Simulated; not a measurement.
System: HfTiB₄, space group I4/mmm, 6 atoms in the cell.

```cif
data_structure
_symmetry_space_group_name_H-M 'P 1'
_symmetry_Int_Tables_number 1
_cell_length_a 5.1448
_cell_length_b 5.1448
_cell_length_c 5.1448
_cell_angle_alpha 135.673
_cell_angle_beta 135.673
_cell_angle_gamma 64.486
_cell_volume 65.57
loop_
_atom_site_label
_atom_site_type_symbol
_atom_site_fract_x
_atom_site_fract_y
_atom_site_fract_z
_atom_site_occupancy
Hf1 Hf 0.00000 0.00000 0.00000 1
Ti1 Ti 0.50000 0.50000 0.00000 1
B1 B 0.75000 0.25000 0.50000 1
B2 B 0.25000 0.75000 0.50000 1
B3 B 0.74044 0.74044 0.00000 1
B4 B 0.25956 0.25956 0.00000 1
```

Method: DFT PBE, scalar-relativistic, plane waves, PAW, no spin polarisation, 14×14×14 k mesh, 420 eV cutoff, Gaussian smearing of 0.1 eV.

What does the calculation give for the electronic structure? The path is Γ–X–P–N–Γ–M–S|S0–Γ|X–R|G–M.

A metal: bands cross the Fermi level along this path. Bands cross the Fermi level on Γ–X, X–P, P–N, N–Γ, Γ–M, M–S, S0–Γ and G–M, and not on X–R. At P the nearest levels lie 0.87 eV below and 1.69 eV above the Fermi level.

The structure is an invented one, so it need not be a known or stable phase. Spin-orbit coupling is left out, which matters for Hf.

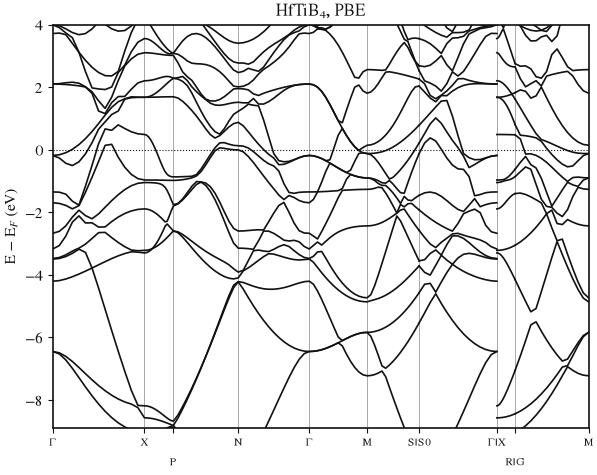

Band structure. Energies are counted from the Fermi level.

Timing: the PBE single point behind this (6 atoms in its input) needed 76 s of wall time on one thread of Intel Xeon 6975P-C (Granite Rapids), with a peak memory of 0.98 GiB. Launch command: `dft run input.yaml --threads 1 --pin off --max-ram 2560MiB --backend cpu --events-out ev --progress --plain --runs-dir out`. The host was shared, and the program was a development build.
